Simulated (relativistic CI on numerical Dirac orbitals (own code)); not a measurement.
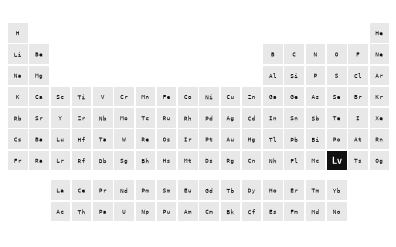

Figure 1. The place of livermorium in the periodic table.

# Lv²⁺: relativistic CI calculation

Lv²⁺. Level asked for: Dirac-Coulomb-Breit CI, KLI orbitals optimised for each configuration, model QED (radiative potential, 1s self-energy scaled to tabulated hydrogen-like ionisation energies), numerical settings as typed (relativistic CI on numerical Dirac orbitals, in-house).

### Input file
```
atom Lv  Z=116  charge=2  electrons=114
nucleus A=293  rms_radius_fm=6.1226
hamiltonian dirac-coulomb  breit=on  qed=on  c_scale=1
orbitals kli  potential=per-configuration
slater_scale 1
correlation none
mixing on
grid step=0.0125 r_max=107.9
scf mixing=0.4 start=green max_iterations=2 tolerance=2e-08 node_fill=0.05
configurations
  [Rn] 5f14 6d10 7s2 7p2
end
```

Hardware: 1 CPU thread, shared host.

The run was one of a batch that the task file lists, launched with:
```bash
python <driver script> task.json out
```

The program writes its results to a structured record and prints no log; tables and figures of this report are taken from that record.

### Outcome

| quantity | value |
| --- | --- |
| outcome | not converged |

### What went wrong

One thing in this input was made wrong on purpose: iterations. The run did not meet its convergence test, so its last values are not results. To bear in mind: SCF of 1s2 2s2 2p6 3s2 3p6 3d10 4s2 4p6 4d10 4f14 5s2 5p6 5d10 5f14 6s2 6p6 6d10 7s2 7p2 did not converge.
